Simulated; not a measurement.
# 1T-SnS₂ 4 layers: electron bands in an electric field

1T-SnS₂ 4 layers, a = 3.624 Å in the plane. A PBEsol calculation by the program (a plane-wave cutoff of 420 eV and 18 × 18 × 1 k-points). The field stands at right angles to the layer. Each panel has its zero at its own valence-band top.

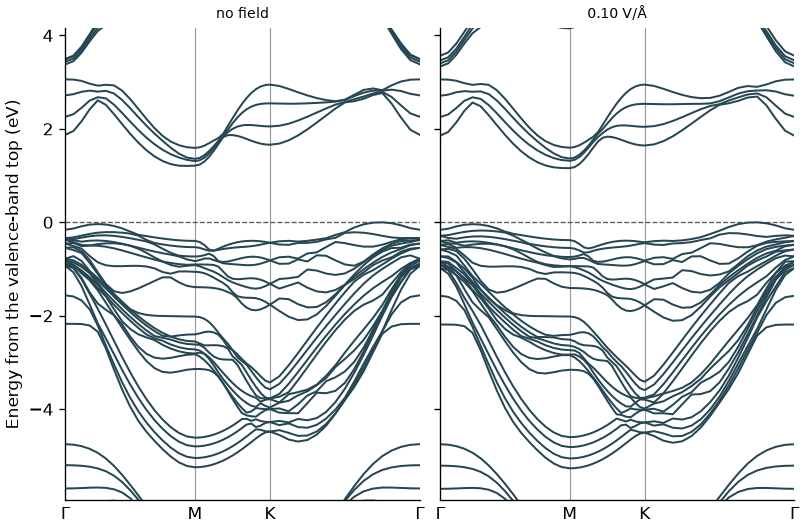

```
   field  gap on the path (eV)  smallest vertical gap (eV)                                     valence top                              conduction bottom
no field                  1.21                        1.60  between Γ and K (about 25 % of the way from Γ)  between M and Γ (about 6 % of the way from M)
0.10 V/Å                  1.16                        1.54  between Γ and K (about 25 % of the way from Γ)                                              M
```

The gap on this path is largest with no field, 1.21 eV, and smallest with 0.10 V/Å, 1.16 eV. PBEsol as a rule gives too small a gap, so the measured one is probably larger. Spin–orbit coupling is left out.

Measured cost of the runs behind these results (PBEsol-D3(BJ), SnS2, 12 atoms, k-mesh 18×18×1, cutoff 420 eV), all on 4 threads of Arm Neoverse V1, shared host:

| run | wall time |
| --- | --- |
| SCF, bands and DOS | 88 s |
| SCF and bands | 70 s |
